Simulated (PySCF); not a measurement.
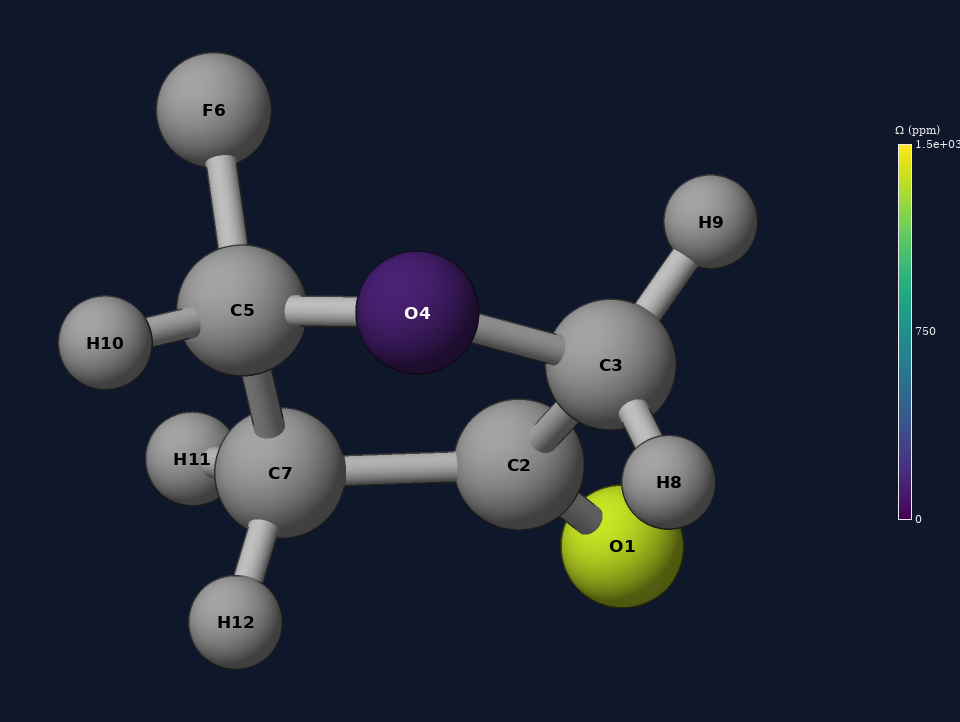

The O atoms are coloured by the span of their shielding tensor. Geometry: a frame of a GFN2-xTB molecular-dynamics simulation, not a minimum. Method: GIAO PBE0/pcSseg-1 NMR shielding, non-relativistic, gas phase (PySCF 2.14.0). Principal shieldings σ11 ≤ σ22 ≤ σ33, span Ω = σ33 − σ11, skew κ = 3(σiso − σ22)/Ω.

### Which O atom has the most anisotropic shielding?

O1, with a span of 1363 ppm.

Give the shielding tensors of the O atoms.

```csv
atom,σ11,σ22,σ33,σiso,Ω,κ
O1,−981.2,−429.1,381.8,−342.9,1363.0,0.19
O4,173.8,195.2,308.4,225.8,134.6,0.68
```

Shieldings and span in ppm.

The PBE0/pcSseg-1 NMR shielding run behind this (12 atoms in its input) took 24 s on one thread (processor not recorded).
